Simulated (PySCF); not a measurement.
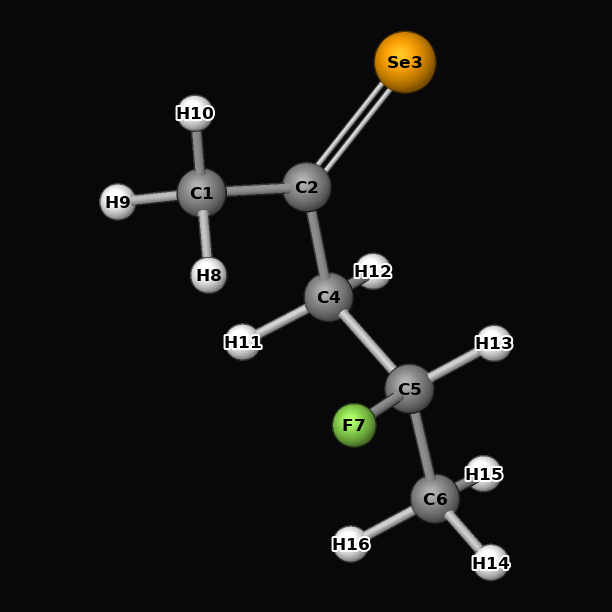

The questions are on Hirshfeld charges. The geometry was computed by an optimisation with PBE0-D3(BJ)/def2-SVP. No frequency run is at hand to confirm it as a minimum. Level of theory: PBE0/pcSseg-1 in chloroform (IEF-PCM) (PySCF 2.14.0).

Give the Hirshfeld charges atom by atom.

```csv
atom,value (e)
C1,−0.12
C2,0.05
Se3,−0.15
C4,−0.08
C5,0.07
C6,−0.12
F7,−0.11
H8,0.05
H9,0.06
H10,0.04
H11,0.05
H12,0.05
H13,0.04
H14,0.05
H15,0.06
H16,0.05
```

Time and hardware: the PBE0/pcSseg-1 NMR shielding run behind this (16 atoms in its input) took 43 s of wall time on one thread of Intel Xeon Platinum 8259CL, with a peak memory of 1 GiB. The host was shared with other jobs.
